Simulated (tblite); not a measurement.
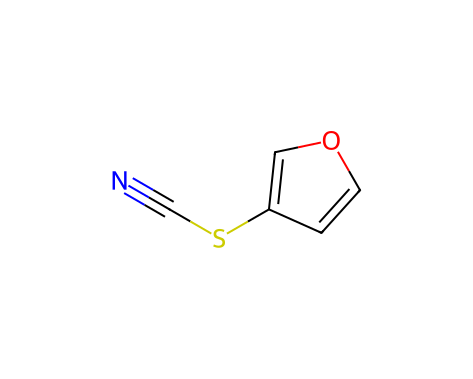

Source: calculation with tblite.

A structural formula.

> Write the SMILES.

N#CSc1ccoc1

> Give the formula, hydrogens included.

C5H3NOS.

> An optimisation with GFN2-xTB gave a structure of which point group?

C1. Other conformers may differ.
